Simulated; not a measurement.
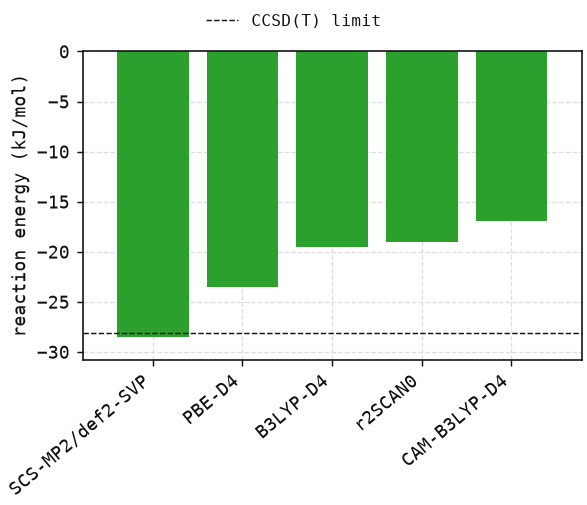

Electronic reaction energy of C₂H₆BFO (CCOBF) + CH₅ClFNSn (C[NH][SnH]([F])[Cl]) → C₃H₉ClFNSn (CC[N](C)[SnH]([F])[Cl]) + BH₂OF (OBF) (SMILES in brackets) at several levels (functionals in def2-TZVPP unless a basis is named), isolated molecules at PBE0-D4 triple-zeta geometries, minima by their frequencies, no zero-point or thermal terms. The line is frozen-core CCSD(T) at the basis limit (MP2 extrapolated from triple and quadruple zeta, plus CCSD(T) less MP2 in a smaller set). No dispersion term is added to r2SCAN0. The distance of SCS-MP2/def2-SVP to the limit includes basis error. Core potentials past Kr.

What do zero-point energy and temperature add?

Zero-point change −0.6 kJ/mol; at 298.15 K and 1 bar the CCSD(T) limit plus thermal terms gives an enthalpy of reaction of −29.2 and a free energy of −23.5 kJ/mol (harmonic PBE0-D4 modes, ideal gas).

Which level comes closest to the line (CCSD(T) limit), and which misses most?

Closest SCS-MP2/def2-SVP (−28.5 kJ/mol), against −28.1 kJ/mol; farthest CAM-B3LYP-D4 (−17.0 kJ/mol).

Note: outer-core shells are correlated without core-valence functions, which makes the correlated values less sure; spin-orbit coupling is left out, and with Sn it can shift these values; one conformer of each flexible molecule.
